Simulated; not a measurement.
# 1T-SnCl₂ monolayer: electron bands

1T-SnCl₂ monolayer, a = 4.230 Å in the plane. These bands were calculated with the PBE functional (a plane-wave cutoff of 420 eV and 18 × 18 × 1 k-points). Zero is the top of the valence band.

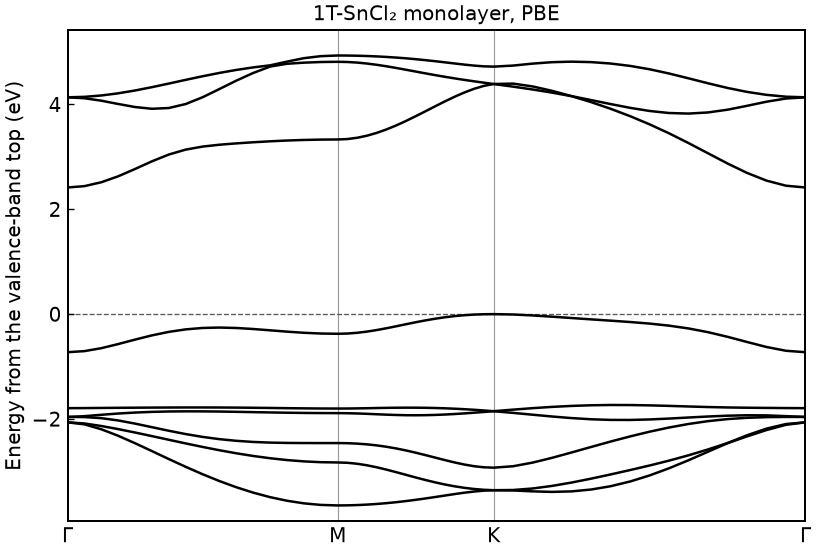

On the lines shown, the highest filled state is at K, the lowest empty one at Γ. That makes an indirect gap of 2.42 eV. Vertical transitions start at 3.14 eV, at Γ. The uppermost valence band stands alone and spans 0.7 eV. A gap of 1.0 eV parts them from the next set. Gaps from PBE tend to fall short of measured ones, often by a third or more. Spin–orbit coupling is left out.

```
point  highest filled (eV)  lowest empty (eV)  difference (eV)
    Γ                −0.73               2.42             3.14
    M                −0.38               3.33             3.71
    K                 0.00               4.39             4.39
```

Measured cost: 28 s on 2 threads of Arm Neoverse V1, shared host (SCF, bands and DOS, PBE-D3(BJ), SnCl2, 3 atoms, k-mesh 18×18×1, cutoff 420 eV).
